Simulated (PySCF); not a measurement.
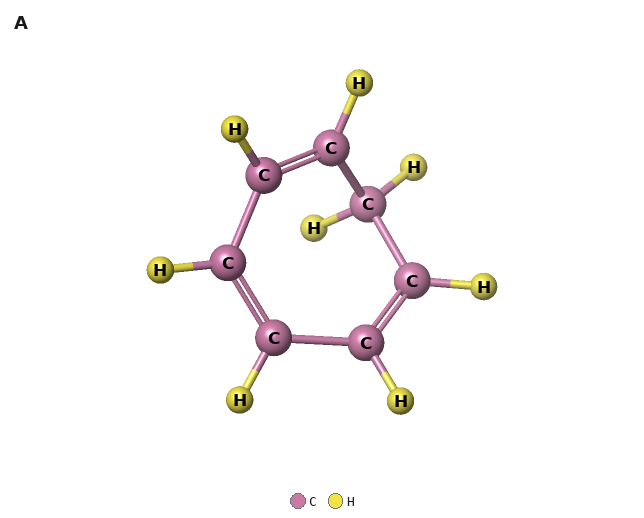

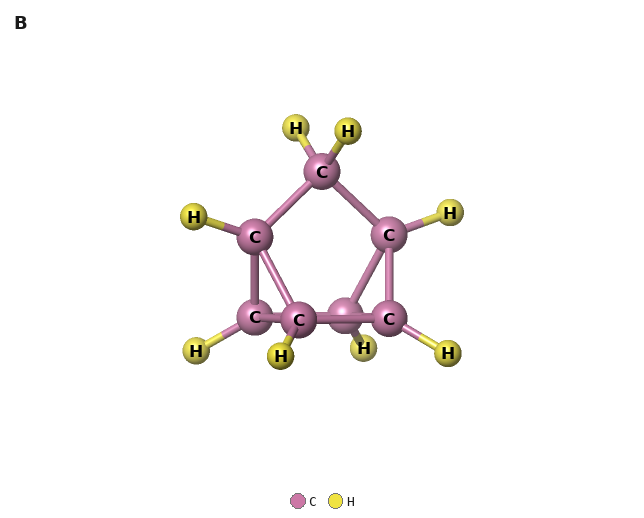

2 stationary structures of one formula. Geometries: PBE0-D3(BJ)/def2-SVP. Electronic energies: PBE0-D3(BJ)/def2-SVP (PySCF 2.14.0), without zero-point energy. No frequency run is at hand to confirm each as a minimum.

**Are they conformers, stereoisomers or constitutional isomers?**

They are constitutional isomers of C7H8: A `C1=CC=CCC=C1`, B `C1[C@H]2[C@@H]3[C@H]2[C@@H]2[C@H]1[C@H]32`.

**Rank them by energy, lowest first.**

A is lowest; B lies 99.1 kJ/mol above it.

Time and hardware: of two timed runs behind this (PBE0-D3(BJ)/def2-SVP geometry optimisation; inputs of 15 atoms), the shorter took 31 s of wall time and the longer 35 s, on one thread (processor not recorded).
